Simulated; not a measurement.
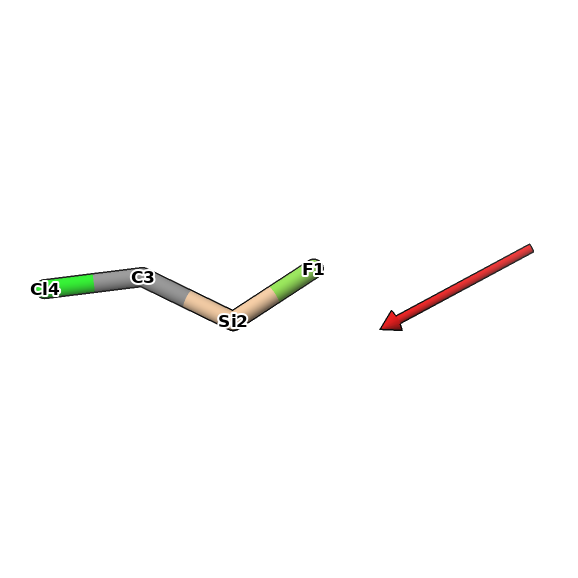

The arrow beside the molecule shows the direction of the dipole moment, from the negative to the positive end (its length means nothing). The computed structure is the end point of a PBE-D4/def2-SVP optimisation. No frequency run is at hand to confirm it as a minimum. Level of theory: RKS PBE-D4/def2-SVP.

Q: How large is the dipole moment?

A: 1.56 D; it points from the side of F1 to the side of Cl4 (the outermost atoms at the two ends).

The run behind this (4 atoms in its input) needed 6 s of wall time on 2 threads of Arm Neoverse V2. The host was shared, and the program was a development build.
